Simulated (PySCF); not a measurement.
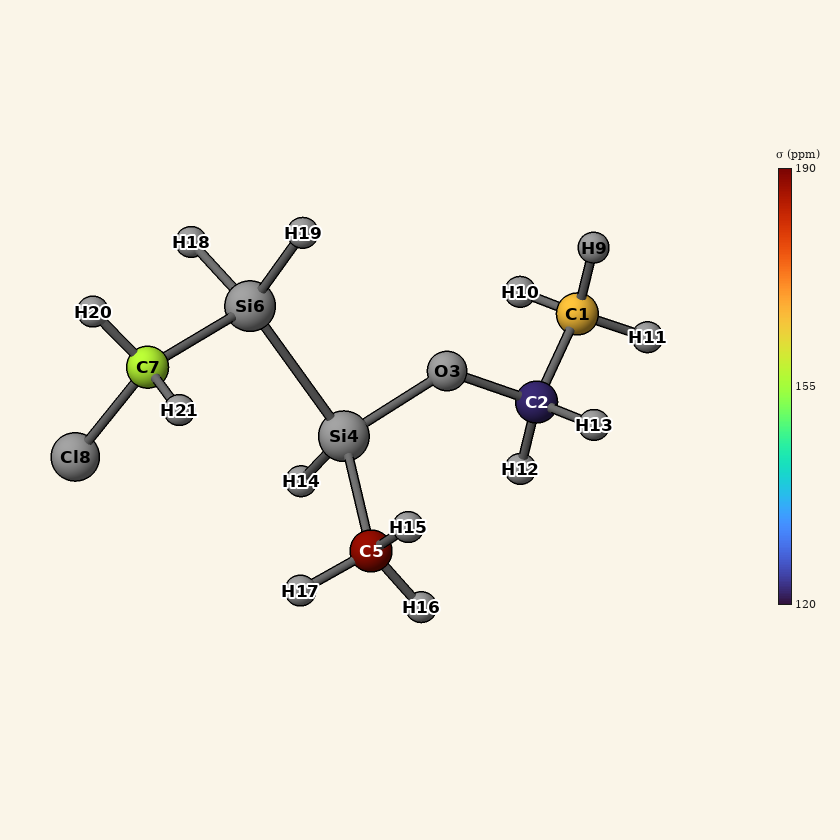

Atoms are coloured by their isotropic NMR shieldings (C only, the others grey). Computed geometry: GFN2-xTB optimisation. No frequency run is at hand to confirm it as a minimum. Level of theory: GIAO PBE0/pcSseg-1 NMR shielding, non-relativistic, gas phase (PySCF 2.14.0).

Q: Which C atom is the most shielded (lowest chemical shift)?

A: C5 (187.3 ppm).

Q: Which C atom is the least shielded (highest chemical shift)?

A: C2 (122.3 ppm).

Q: How wide is the range of C shifts?

A: 65.0 ppm.

Give the isotropic NMR shieldings of the C atoms atom by atom.

```json
{"atom": "C1", "σ (ppm)": "166.1"}
{"atom": "C2", "σ (ppm)": "122.3"}
{"atom": "C5", "σ (ppm)": "187.3"}
{"atom": "C7", "σ (ppm)": "157.0"}
```

The geometry is semi-empirical. Around Si such bond lengths and angles can be off by a tenth of an ångström or more and by several degrees, and values that hang on the shape move with them.

Run time: the PBE0/pcSseg-1 NMR shielding run behind this (21 atoms in its input) took 44 s of wall time on one thread of Intel Xeon 6975P-C, with a peak memory of 1.1 GiB. The host was shared with other jobs.
